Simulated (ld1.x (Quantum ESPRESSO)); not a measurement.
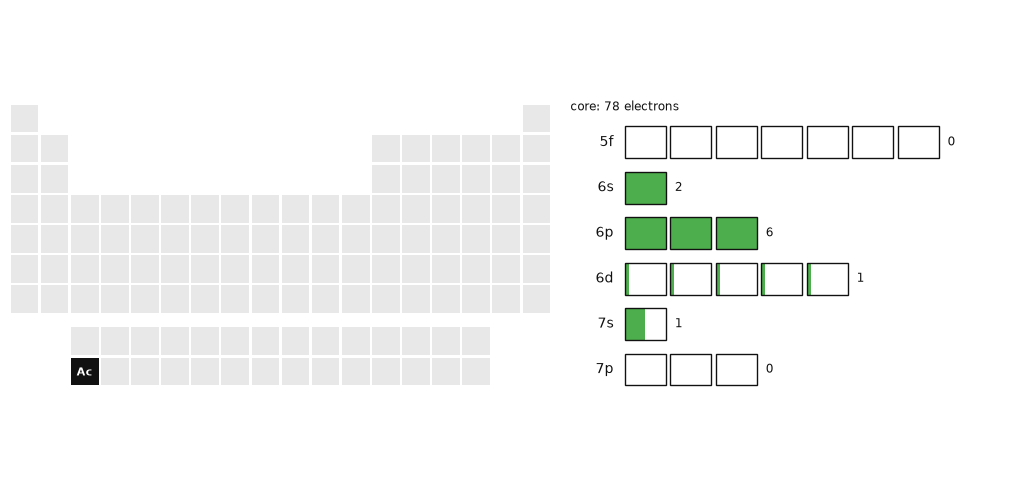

Figure 1. Left, the place of actinium in the periodic table; right, the valence shells of the reference configuration: a box for each of the 2l + 1 orbitals, shaded by the share of the shell that is filled, with the electron count at the right.

Ac: pseudopotential generation

Actinium (Ac, Z = 89), core [Xe] 4f14 5d10, reference valence 5f0 6s2 6p6 6d1 7s1 7p0 (an ion of charge +1), valence charge 11. Level asked for: PAW potential, PBE, scalar-relativistic, made with ld1.x (Quantum ESPRESSO) 7.5.

## Input file
```
 &input
   title='Ac', zed=89., rel=1, dft='PBE', iswitch=3,
   config='[Rn] 5f0 6d1 7s1 7p0',
   nld=4, rlderiv=4.25, eminld=-5.0, emaxld=5.0, deld=0.02
 /
 &inputp
   pseudotype=3, lpaw=.true., tm=.true., lloc=-1, rcloc=3.65,
   nlcc=.true., rcore=1.80,
   which_augfun='GAUSS', rmatch_augfun=1.60,
   file_pseudopw='Ac.UPF', file_wfcaegen='ae.wfc', file_wfcncgen='nc.wfc', file_beta='beta', file_chi='chi', file_wfcusgen='us.wfc'
 /
8
6S  1  0   2.00   0.00  2.00  2.75  0.0
7S  2  0   1.00   0.00  2.00  2.75  0.0
6P  2  1   6.00   0.00  2.70  3.05  0.0
7P  3  1   0.00   0.00  2.70  3.05  0.0
6D  3  2   1.00   0.00  3.70  3.90  0.0
6D  3  2   0.00  -0.15  3.70  3.90  0.0
5F  4  3   0.00   0.00  1.60  1.75  0.0
5F  4  3   0.00   0.80  1.60  1.75  0.0
 &test
   configts(1)='5f0 6s2 6p6 6d1 7s1 7p0'
 /
```

Hardware: 1 CPU thread, shared host.

Run as:
```bash
ld1.x < Ac.in > Ac.out
```

## Log
```
     Program LD1 v.7.5
     --------------------------- All-electron run ----------------------------

     Ac
     scalar relativistic calculation

     atomic number is 89.00
     dft =PBE   lsd =0 sic =0 latt =0  beta=0.20 tr2=1.0E-14
     Exchange-correlation= PBE
                           (   1   4   3   4   0   0   0)
     mesh =1289 r(mesh) = 100.62127 a.u. xmin = -7.00 dx = 0.01250
     1 Ry =  13.60569312 eV, c = 137.03599908

     n l     nl                  e(Ry)          e(Ha)          e(eV)
     1 0     1S 1( 2.00)     -7873.9469     -3936.9734   -107130.5050
     2 0     2S 1( 2.00)     -1453.9216      -726.9608    -19781.6110
     2 1     2P 1( 6.00)     -1220.3546      -610.1773    -16603.7697
     3 0     3S 1( 2.00)      -362.8824      -181.4412     -4937.2672
     3 1     3P 1( 6.00)      -297.5054      -148.7527     -4047.7677
     4 0     4S 1( 2.00)       -90.4910       -45.2455     -1231.1922
     4 1     4P 1( 6.00)       -69.1188       -34.5594      -940.4088
     3 2     3D 1(10.00)      -238.0506      -119.0253     -3238.8430
     5 0     5S 1( 2.00)       -19.7421        -9.8711      -268.6052
     5 1     5P 1( 6.00)       -13.2996        -6.6498      -180.9506
     4 2     4D 1(10.00)       -46.6771       -23.3385      -635.0741
     6 0     6S 1( 2.00)        -3.4081        -1.7041       -46.3699
     5 2     5D 1(10.00)        -6.3162        -3.1581       -85.9369
     4 3     4F 1(14.00)       -22.5339       -11.2670      -306.5896
     6 1     6P 1( 6.00)        -1.9017        -0.9508       -25.8735
     5 3     5F 1( 0.00)        -0.4113        -0.2056        -5.5956
     6 2     6D 1( 1.00)        -0.5474        -0.2737        -7.4472
     7 0     7S 1( 1.00)        -0.6374        -0.3187        -8.6719
     7 1     7P 1( 0.00)        -0.3779        -0.1889        -5.1411

     final scf error:  2.8E-15 reached in  31 iterations

     Etot =  -51407.302174 Ry,  -25703.651087 Ha, -699431.977666 eV

     Ekin =   59734.904844 Ry,   29867.452422 Ha,  812734.784038 eV
     Encl = -129486.194831 Ry,  -64743.097415 Ha,-1761749.430532 eV
     Eh   =   19233.290996 Ry,    9616.645498 Ha,  261682.255032 eV
     Exc  =    -889.303183 Ry,    -444.651592 Ha,  -12099.586204 eV

     normalization and overlap integrals

     s(1S/1S) =  1.000000  <r> =   0.0143  <r2> =    0.0003  r(max) =   0.0086
     s(2S/2S) =  1.000000  <r> =   0.0602  <r2> =    0.0043  r(max) =   0.0510
     s(2P/2P) =  1.000000  <r> =   0.0556  <r2> =    0.0038  r(max) =   0.0428
     s(3S/3S) =  1.000000  <r> =   0.1552  <r2> =    0.0276  r(max) =   0.1439
     s(3P/3P) =  1.000000  <r> =   0.1588  <r2> =    0.0293  r(max) =   0.1457
     s(4S/4S) =  1.000000  <r> =   0.3376  <r2> =    0.1286  r(max) =   0.3203
     s(4P/4P) =  1.000000  <r> =   0.3625  <r2> =    0.1492  r(max) =   0.3409
     s(3D/3D) =  1.000000  <r> =   0.1442  <r2> =    0.0243  r(max) =   0.1193
     s(5S/5S) =  1.000000  <r> =   0.7139  <r2> =    0.5696  r(max) =   0.6780
     s(5P/5P) =  1.000000  <r> =   0.8046  <r2> =    0.7266  r(max) =   0.7493
     s(4D/4D) =  1.000000  <r> =   0.3773  <r2> =    0.1639  r(max) =   0.3452
     s(6S/6S) =  1.000000  <r> =   1.5989  <r2> =    2.8549  r(max) =   1.4533
     s(5D/5D) =  1.000000  <r> =   0.9606  <r2> =    1.0492  r(max) =   0.8597
     s(4F/4F) =  1.000000  <r> =   0.3787  <r2> =    0.1688  r(max) =   0.3009
     s(6P/6P) =  1.000000  <r> =   1.9681  <r2> =    4.3548  r(max) =   1.7531
     s(5F/5F) =  1.000000  <r> =   1.9274  <r2> =    4.8450  r(max) =   1.2509
     s(6D/6D) =  1.000000  <r> =   3.1907  <r2> =   11.7943  r(max) =   2.5507
     s(7S/7S) =  1.000000  <r> =   4.0105  <r2> =   17.9794  r(max) =   3.5746
     s(7P/7P) =  1.000000  <r> =   5.2970  <r2> =   31.3655  r(max) =   4.7061

     ------------------------ End of All-electron run ------------------------

     --------------------- Generating PAW atomic setup --------------------

      Generating local potential from pseudized AE potential:
      Matching radius rcloc =   3.6500

      Local pseudo, rcloc= 3.620 Estimated cut-off energy=     1.78 Ry

      Computing core charge for nlcc:

       r > 1.82 : true rho core
       r < 1.82 : rho core = a sin(br)/r    a=   1.45  b=   1.55

      Integrated core pseudo-charge :   1.99
      Wfc-us  6S rcutus= 2.749  Estimated cut-off energy=     7.54 Ry
      Wfc-us  7S rcutus= 2.749  Estimated cut-off energy=    15.30 Ry
      Wfc-us  6P rcutus= 3.038  Estimated cut-off energy=     9.31 Ry
      Wfc-us  7P rcutus= 3.038  Estimated cut-off energy=    17.19 Ry
      Wfc-us  6D rcutus= 3.902  Estimated cut-off energy=     7.67 Ry
      Wfc-us  6D rcutus= 3.902  Estimated cut-off energy=    10.95 Ry
      Wfc-us  5F rcutus= 1.753  Estimated cut-off energy=    50.51 Ry
      Wfc-us  5F rcutus= 1.753  Estimated cut-off energy=    57.03 Ry

     Required augmentation: GAUSS   radius:    1.600000
     Message from routine us2paw:
     GAUSS augmentation functions are ususally harder than BESSEL; use BESSEL instead unless you have discontinuity in local potential

 %%%%%%%%%%%%%%%%%%%%%%%%%%%%%%%%%%%%%%%%%%%%%%%%%%%%%%%%%%%%%%%%%%%%%%%%%%%%%%
     Error in routine new_paw_hamiltonian (1):
     negative rho
 %%%%%%%%%%%%%%%%%%%%%%%%%%%%%%%%%%%%%%%%%%%%%%%%%%%%%%%%%%%%%%%%%%%%%%%%%%%%%%

     stopping ...
```

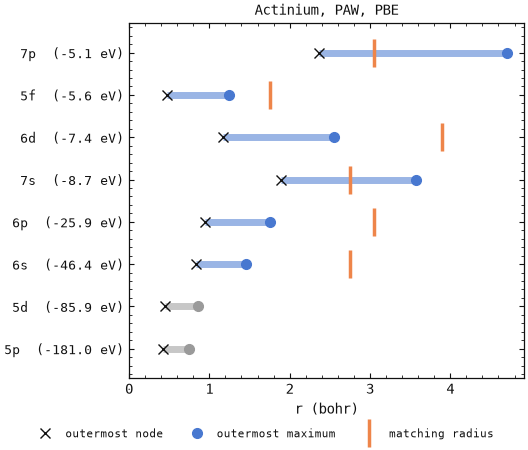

Figure 2. Outer shells of the all-electron reference atom: each bar runs from the outermost node (or the nucleus) to the outermost maximum of u(r); the tick is the radius chosen for the pseudo-wave. Shells without a tick have no pseudo-wave of their own. Levels, nodes and maxima are from ld1.x, scalar-relativistic.

- Radii against the shells: 6s: 2.75 bohr, outside the maximum; 6p: 3.05 bohr, outside the maximum; 7s: 2.75 bohr, between node and maximum; 6d: 3.90 bohr, outside the maximum; 5f: 1.75 bohr, outside the maximum; 7p: 3.05 bohr, between node and maximum.

## Outcome

- outcome: ended with an error

## What went wrong

The generator stopped with the message “new_paw_hamiltonian: negative rho”. In words: the spherical valence density built from the smooth waves and the augmentation charge turned negative at some radius.

Cost: the calculation behind this lasted 0.28 s of wall time on one thread (processor not recorded).
